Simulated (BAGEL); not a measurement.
**C5H9N (tert-butyl isocyanide) at PBE0/6-31G(d) (density fitting with cc-pvqz-jkfit, spherical functions)**

Aim: the energy change on altering one bond length of C5H9N (tert-butyl isocyanide) at PBE0/6-31G* (density fitting with cc-pvqz-jkfit, spherical functions), from 2 runs. 

The calculation is run with BAGEL 1.2.2.

4 further runs of the same task are left out: 1 that didn't finish, 3 set aside as unsound or not needed. Runs told in other sessions of the task aren't counted.

**1. The structure to begin with**

C5H9N has 15 atoms, charge 0, and is taken as a singlet. SMILES: `[C-]#[N+]C(C)(C)C`. The shape is that of a PBE0-D4/def2-TZVP optimisation.

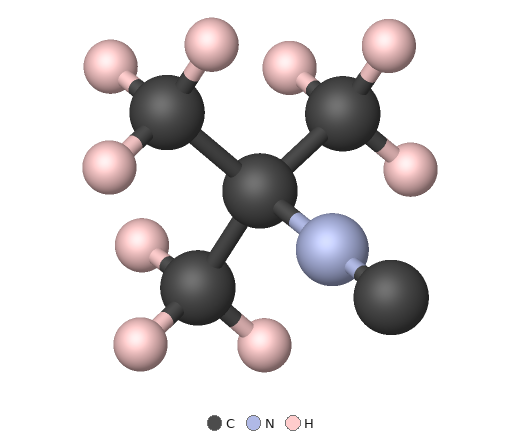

The structure, seen from a chosen angle (carbon dark grey, nitrogen light blue, hydrogen pink).

**2. The energy at PBE0/6-31G(d) (density fitting with cc-pvqz-jkfit, spherical functions)**

The input, input.json:

```json
{ "bagel" : [

{
  "title" : "molecule",
  "basis" : "6-31gs.json",
  "df_basis" : "cc-pvqz-jkfit",
  "angstrom" : true,
  "geometry" : [
    { "atom" : "C", "xyz" : [       2.168250,      -0.396780,       1.696930 ] },
    { "atom" : "N", "xyz" : [       1.260240,      -0.230620,       0.986470 ] },
    { "atom" : "C", "xyz" : [       0.144430,      -0.026440,       0.113090 ] },
    { "atom" : "C", "xyz" : [      -0.963780,      -0.991310,       0.523750 ] },
    { "atom" : "C", "xyz" : [       0.601610,      -0.304940,      -1.315610 ] },
    { "atom" : "C", "xyz" : [      -0.316540,       1.420450,       0.260660 ] },
    { "atom" : "H", "xyz" : [      -0.624320,      -2.025000,       0.442220 ] },
    { "atom" : "H", "xyz" : [      -1.828250,      -0.855120,      -0.128930 ] },
    { "atom" : "H", "xyz" : [      -1.272080,      -0.807830,       1.554130 ] },
    { "atom" : "H", "xyz" : [       0.954940,      -1.332530,      -1.413640 ] },
    { "atom" : "H", "xyz" : [      -0.233440,      -0.155720,      -2.002830 ] },
    { "atom" : "H", "xyz" : [       1.411610,       0.368780,      -1.599140 ] },
    { "atom" : "H", "xyz" : [      -0.619270,       1.625410,       1.288640 ] },
    { "atom" : "H", "xyz" : [      -1.168700,       1.602060,      -0.397140 ] },
    { "atom" : "H", "xyz" : [       0.485310,       2.109590,      -0.008610 ] }
  ]
},

{
  "title" : "ks",
  "xc_func" : "pbe0"
},

{
  "title" : "print",
  "file" : "orbitals.molden",
  "orbitals" : true
}

]}
```

The basis set 6-31G* is read from a file made from the Basis Set Exchange's data (not shown).

The run is started by

```console
BAGEL_NUM_THREADS=1 BAGEL input.json > input.out
```

The log of the run:

```text
* using 1 threads per process

  ===============================================================
  ===============================================================

  *** Geometry ***

  { "atom" : "C", "xyz" : [      4.097399,     -0.749806,      3.206733 ] },
  { "atom" : "N", "xyz" : [      2.381508,     -0.435809,      1.864158 ] },
  { "atom" : "C", "xyz" : [      0.272933,     -0.049964,      0.213709 ] },
  { "atom" : "C", "xyz" : [     -1.821280,     -1.873304,      0.989744 ] },
  { "atom" : "C", "xyz" : [      1.136878,     -0.576253,     -2.486143 ] },
  { "atom" : "C", "xyz" : [     -0.598174,      2.684261,      0.492576 ] },
  { "atom" : "H", "xyz" : [     -1.179794,     -3.826695,      0.835675 ] },
  { "atom" : "H", "xyz" : [     -3.454892,     -1.615943,     -0.243642 ] },
  { "atom" : "H", "xyz" : [     -2.403883,     -1.526577,      2.936880 ] },
  { "atom" : "H", "xyz" : [      1.804575,     -2.518117,     -2.671392 ] },
  { "atom" : "H", "xyz" : [     -0.441138,     -0.294268,     -3.784800 ] },
  { "atom" : "H", "xyz" : [      2.667556,      0.696893,     -3.021937 ] },
  { "atom" : "H", "xyz" : [     -1.170251,      3.071580,      2.435177 ] },
  { "atom" : "H", "xyz" : [     -2.208523,      3.027455,     -0.750486 ] },
  { "atom" : "H", "xyz" : [      0.917103,      3.986547,     -0.016271 ] },

  Number of auxiliary basis functions:     1095

  Since a DF basis is specified, we compute 2- and 3-index integrals:
    o Being stored without compression. Storage requirement is 0.091 GB

  Number of basis functions:      102
  Number of electrons      :       46

    * METHOD: MOLECULE                             1.76

  *** Kohn-Sham DFT ***

    * Removing 33056 points whose weight is below 1.00e-10
    * Grid points: 190534

  === Nuclear Repulsion ===
   231.9093157309

       - DIIS with orbital gradients will be used.

  === KS iteration (pbe0 / 6-31gs.json) ===
      0       -187.90074103          0.22001693           0.92
      1       -211.63904260          0.13406019           0.91
      2       -201.05915256          0.23603066           0.92
      3       -238.32566094          0.10978141           0.91
      4       -245.31098841          0.07663776           0.92
      5       -249.38377944          0.03620121           0.92
      6       -249.65389262          0.03357874           0.91
      7       -250.33161144          0.00525920           0.91
      8       -250.34595480          0.00291209           0.91
      9       -250.35060175          0.00080542           0.91
     10       -250.35097353          0.00009874           0.92
     11       -250.35097996          0.00002366           0.93
     12       -250.35098048          0.00000492           0.92
     13       -250.35098050          0.00000091           0.92
     14       -250.35098050          0.00000024           0.92
     15       -250.35098050          0.00000009           0.93
     16       -250.35098050          0.00000003           0.93
     17       -250.35098050          0.00000001           0.94
    * SCF iteration converged.

    * Permanent dipole moment:
           (    1.173767,    -0.214812,     0.918677) a.u.

    * METHOD: KS                                  18.26

    * METHOD: PRINT                                0.03

  ===============================================================
```

Wall time 20 s (1 thread of Arm Neoverse V1, shared host); peak memory 0.88 GiB.

**3. The distorted shape at the same level**

The input, job.json:

```json
{ "bagel": [

{
  "title": "molecule",
  "basis": "6-31gs.json",
  "df_basis": "cc-pvqz-jkfit",
  "angstrom": true,
  "geometry": [
    { "atom": "C", "xyz": [       2.894653,      -0.529707,       2.265294 ] },
    { "atom": "N", "xyz": [       1.260240,      -0.230620,       0.986470 ] },
    { "atom": "C", "xyz": [       0.144430,      -0.026440,       0.113090 ] },
    { "atom": "C", "xyz": [      -0.963780,      -0.991310,       0.523750 ] },
    { "atom": "C", "xyz": [       0.601610,      -0.304940,      -1.315610 ] },
    { "atom": "C", "xyz": [      -0.316540,       1.420450,       0.260660 ] },
    { "atom": "H", "xyz": [      -0.624320,      -2.025000,       0.442220 ] },
    { "atom": "H", "xyz": [      -1.828250,      -0.855120,      -0.128930 ] },
    { "atom": "H", "xyz": [      -1.272080,      -0.807830,       1.554130 ] },
    { "atom": "H", "xyz": [       0.954940,      -1.332530,      -1.413640 ] },
    { "atom": "H", "xyz": [      -0.233440,      -0.155720,      -2.002830 ] },
    { "atom": "H", "xyz": [       1.411610,       0.368780,      -1.599140 ] },
    { "atom": "H", "xyz": [      -0.619270,       1.625410,       1.288640 ] },
    { "atom": "H", "xyz": [      -1.168700,       1.602060,      -0.397140 ] },
    { "atom": "H", "xyz": [       0.485310,       2.109590,      -0.008610 ] }
  ]
},

{ "title": "ks", "xc_func": "pbe0" },

{ "title": "print", "file": "orbitals.molden", "orbitals": true }

]}
```

The basis set 6-31G* is read from a file made from the Basis Set Exchange's data (not shown).

The run is started by

```console
BAGEL_NUM_THREADS=1 BAGEL job.json > job.out
```

The log of the run:

```text
* using 1 threads per process

  ===============================================================
  ===============================================================

  *** Geometry ***

  { "atom" : "C", "xyz" : [      5.470101,     -1.001001,      4.280785 ] },
  { "atom" : "N", "xyz" : [      2.381508,     -0.435809,      1.864158 ] },
  { "atom" : "C", "xyz" : [      0.272933,     -0.049964,      0.213709 ] },
  { "atom" : "C", "xyz" : [     -1.821280,     -1.873304,      0.989744 ] },
  { "atom" : "C", "xyz" : [      1.136878,     -0.576253,     -2.486143 ] },
  { "atom" : "C", "xyz" : [     -0.598174,      2.684261,      0.492576 ] },
  { "atom" : "H", "xyz" : [     -1.179794,     -3.826695,      0.835675 ] },
  { "atom" : "H", "xyz" : [     -3.454892,     -1.615943,     -0.243642 ] },
  { "atom" : "H", "xyz" : [     -2.403883,     -1.526577,      2.936880 ] },
  { "atom" : "H", "xyz" : [      1.804575,     -2.518117,     -2.671392 ] },
  { "atom" : "H", "xyz" : [     -0.441138,     -0.294268,     -3.784800 ] },
  { "atom" : "H", "xyz" : [      2.667556,      0.696893,     -3.021937 ] },
  { "atom" : "H", "xyz" : [     -1.170251,      3.071580,      2.435177 ] },
  { "atom" : "H", "xyz" : [     -2.208523,      3.027455,     -0.750486 ] },
  { "atom" : "H", "xyz" : [      0.917103,      3.986547,     -0.016271 ] },

  Number of auxiliary basis functions:     1095

  Since a DF basis is specified, we compute 2- and 3-index integrals:
    o Being stored without compression. Storage requirement is 0.091 GB

  Number of basis functions:      102
  Number of electrons      :       46

    * METHOD: MOLECULE                             1.77

  *** Kohn-Sham DFT ***

    * Removing 31885 points whose weight is below 1.00e-10
    * Grid points: 191705

  === Nuclear Repulsion ===
   216.7310190491

       - DIIS with orbital gradients will be used.

  === KS iteration (pbe0 / 6-31gs.json) ===
      0       -190.72715794          0.19589438           0.93
      1       -188.15680361          0.11021273           0.93
      2       -203.14563955          0.20678267           0.94
      3       -231.06160153          0.12098999           0.94
      4       -237.19975634          0.09133029           0.93
      5       -241.00085558          0.07578717           0.92
      6       -248.15446455          0.03877681           0.95
      7       -242.91632248          0.05851018           0.95
      8       -249.01953380          0.02581504           0.92
      9       -249.97633612          0.00487249           0.94
     10       -249.99002553          0.00235669           0.95
     11       -249.99345423          0.00126324           0.92
     12       -249.98747027          0.00340189           0.94
     13       -249.98594661          0.00374722           0.96
     14       -249.99461846          0.00021325           0.94
     15       -249.99464666          0.00011492           0.95
     16       -249.99465521          0.00001812           0.94
     17       -249.99465533          0.00001131           0.95
     18       -249.99465542          0.00000229           0.96
     19       -249.99465542          0.00000308           0.95
     20       -249.99465543          0.00000065           0.96
     21       -249.99465543          0.00000018           0.97
     22       -249.99465543          0.00000006           0.95
     23       -249.99465543          0.00000002           0.96
     24       -249.99465543          0.00000001           0.98
    * SCF iteration converged.

    * Permanent dipole moment:
           (    0.555200,    -0.101623,     0.434693) a.u.

    * METHOD: KS                                  25.36

    * METHOD: PRINT                                0.03

  ===============================================================
```

Run time: 27 s. Hardware: 1 thread of Arm Neoverse V1, shared host; peak memory 0.89 GiB.

**4. Summary of results**

At PBE0/6-31G* (density fitting with cc-pvqz-jkfit, spherical functions):

| quantity | value |
| --- | --- |
| first shape: total energy | -250.35098 Eh |
| first shape: dipole moment | 3.83 D |
| first shape: HOMO energy | -8.08 eV |
| first shape: LUMO energy | 1.55 eV |
| first shape: HOMO–LUMO gap | 9.63 eV |
| distorted shape: total energy | -249.99466 Eh |
| distorted shape: dipole moment | 1.81 D |
| distorted shape: HOMO energy | -6.10 eV |
| distorted shape: LUMO energy | -3.11 eV |
| distorted shape: HOMO–LUMO gap | 2.99 eV |
| energy change with the C1–N2 bond stretched from 1.165 to 2.097 Å | 9.696 eV |

What this shows: With the C1–N2 bond stretched from 1.165 to 2.097 Å the energy rises by 9.70 eV (936 kJ/mol). The first shape isn't relaxed at this level, so the change isn't measured from a minimum. A restricted reference can't describe the breaking bond well at this length.
